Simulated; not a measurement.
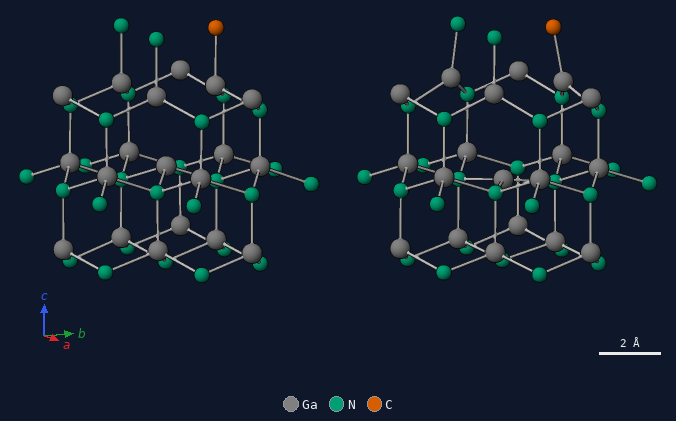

Two geometries of a defect cell of composition Ga$_{48}$N$_{46}$C (cell charge +2), drawn at one scale. One is the start of a relaxation, the other its converged end. The picture is a ball-and-stick view of the atoms within 5.0 Å of the atom that moves most (axes of the cell of the calculation (origin shifted)), seen slightly off an axis.

Level of theory: DFT, PBEsol, PAW, plane waves. Set-up: plane-wave cutoff 420 eV; k-point mesh 1 × 1 × 1; mesh shifted by (0.25, 0.25, 0.25); no spin polarisation; atoms relaxed in a fixed cell; force threshold 0.03 eV/Å; at most 80 steps.

Q: Which of the two is the end point?

A: The right one is the relaxed one. The energy falls by 2.170 eV per cell of the calculation in 8 geometry steps. Largest force component: 1.4 eV/Å at the start, 0.02 eV/Å at the end. The largest move is that of a Ga atom, 0.45 Å along −c. Largest moves by element: Ga 0.45 Å, N 0.09 Å, C 0.03 Å. The cell doesn't change. Near-neighbour distances that change, for instance: Ga–N 2.010 → 1.879 Å, Ga–N 1.981 → 1.876 Å, Ga–N 1.871 → 1.945 Å, Ga–N 1.951 → 1.878 Å. Bond angles that change, for instance: Ga–N–Ga 108.6° → 95.7°, Ga–N–Ga 108.1° → 96.2°, N–Ga–N 108.3° → 118.6°. The run took 9.2 s on 1 × NVIDIA GB200 with 8 threads of Arm Neoverse-V2, peak memory 2 GiB.

Limits of the set-up: the cell is charged, on a uniform background, and energies carry no finite-size correction.
